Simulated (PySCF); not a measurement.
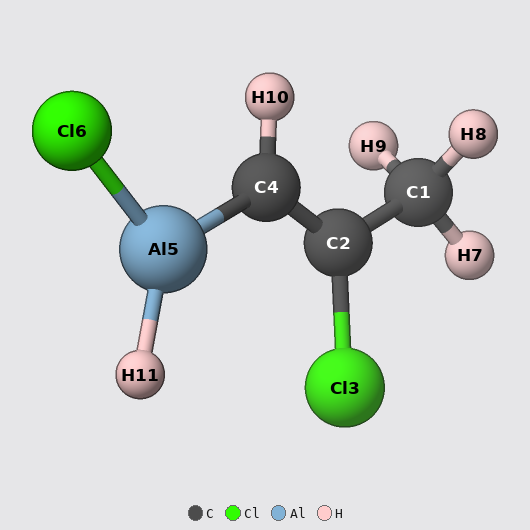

Computed geometry: PBE0-D3(BJ)/def2-SVP optimisation. No frequency run is at hand to confirm it as a minimum. Properties computed with delta-SCF UKS SCAN, pcX-2 on the ionised atom, pcseg-1 elsewhere, spin-free X2C (PySCF 2.14.0).

Give the core-electron binding energies (to vacuum; p and d levels without spin–orbit splitting) of C1 1s, C2 1s, Cl3 1s, Cl3 2p, C4 1s, Al5 1s, Al5 2p, Cl6 1s, Cl6 2p.

```tsv
atom	level	binding energy (eV)
C1	1s	291.4
C2	1s	292.4
Cl3	1s	2828.9
Cl3	2p	206.8
C4	1s	289.8
Al5	1s	1567.4
Al5	2p	81.0
Cl6	1s	2828.0
Cl6	2p	206.0
```

Run time: the PySCF run behind this (11 atoms in its input) needed 56 s (wall time) on one thread of Arm Neoverse V1, with a peak memory of 0.63 GiB. The host was shared with other jobs.
